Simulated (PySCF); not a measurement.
C$_{8}$H$_{14}$OSi (Si(vinyl)3(OEt))

```xyz
24

Si    0.3902    0.2648    0.3520
C     0.5800   -0.0046    2.1851
C     0.0999    0.8424    3.1025
H     1.1060   -0.9052    2.5296
H    -0.4431    1.7502    2.8145
H     0.2162    0.6686    4.1785
C     2.0686    0.2466   -0.4762
C     3.2239    0.2735    0.1993
H     2.1212    0.2419   -1.5741
H     3.2483    0.2890    1.2953
H     4.1979    0.2853   -0.3035
C    -0.4791    1.8829   -0.0090
C    -1.7728    1.9355   -0.3494
H     0.0836    2.8245    0.0481
H    -2.3765    1.0233   -0.4225
H    -2.2866    2.8792   -0.5668
O    -0.5605   -0.9834   -0.2277
C    -0.6909   -1.3368   -1.5820
C    -1.8450   -2.2989   -1.7430
H    -0.8600   -0.4387   -2.2086
H     0.2443   -1.8055   -1.9443
H    -1.9582   -2.6030   -2.7946
H    -1.6799   -3.1990   -1.1325
H    -2.7851   -1.8331   -1.4107
```

Geometry: PBE0-D3(BJ)/def2-SVP.

Method: PBE0/pcSseg-1, SCF density, gas phase, non-relativistic in PySCF.

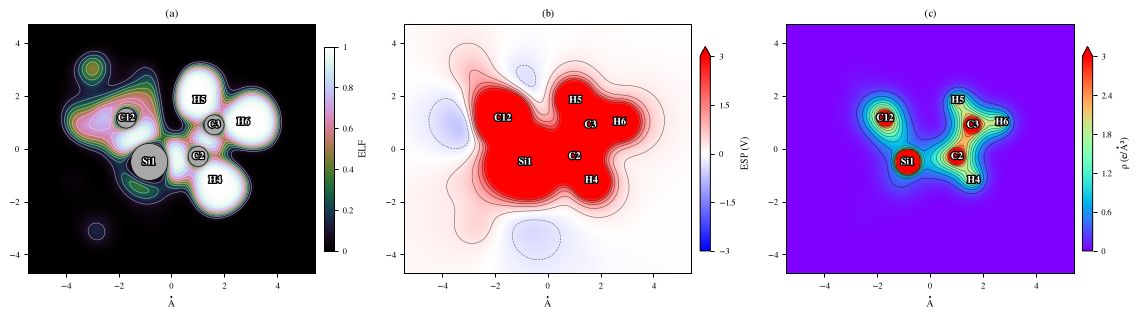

Figure 1. (a) electron localisation function; (b) molecular electrostatic potential; (c) total electron density on the plane of atoms C2, C3 and H6. Grey discs cover the atomic cores in the ELF map.

What do the fields say about this system?

Answer. The plane passes through Si, C and H nuclei.
C–C (1.34 Å): ρ is about 2.3 e/Å³ halfway; the ELF peaks at about 0.90 between the atoms (a short, multiple covalent bond).
C–Si (1.86 Å): ρ at the midpoint is about 0.98 e/Å³; the ELF peaks at about 0.95 between the atoms, as expected for a shared electron pair.
C–H (1.10 Å): ρ at the midpoint is about 2 e/Å³; the ELF climbs to about 1 towards the hydrogen, as it does in any bond to H: a covalent bond by its length.
In this plane, outside the dense part of the molecule, the potential is most negative (−0.7 V) near C12.

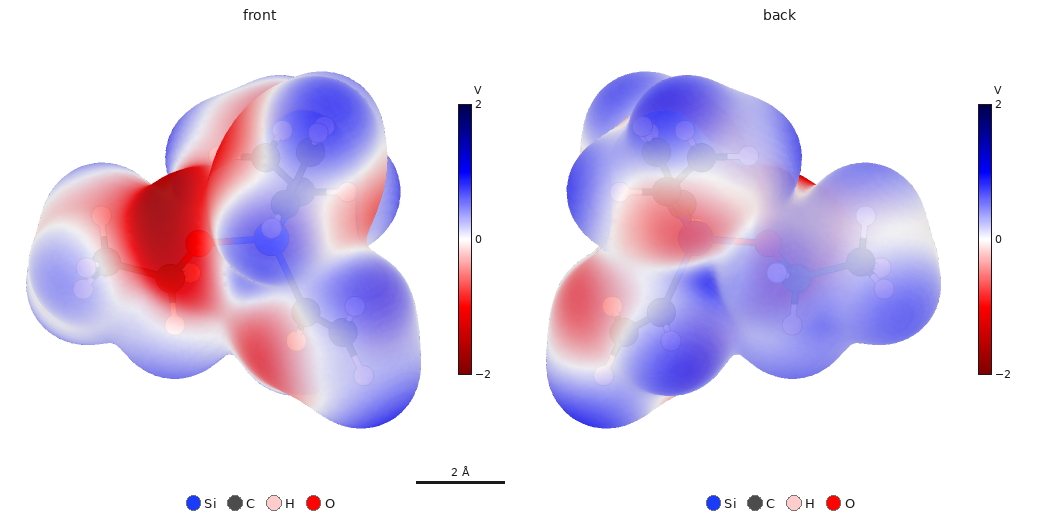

Figure 2. The molecular electrostatic potential painted on the density surface at 0.002 e/bohr³, seen from the front and from behind; red is negative and blue positive.

Describe the electrostatic potential map.

Answer. The most negative region (about −1.6 V, or −37 kcal/mol for a unit charge) lies over O17, the most positive (about +0.8 V, or +18 kcal/mol for a unit charge) over the H and Si atoms. O17 is a likely acceptor of a hydrogen bond.

What dipole moment does the calculation give?

Answer. Its dipole moment is 0.94 D.

Cost: the PBE0/pcSseg-1 NMR shielding run behind this (24 atoms in its input) took 47 s of wall time on 2 threads of Intel Xeon at 2.8 GHz, with a peak memory of 2 GiB. The host was shared with other jobs.
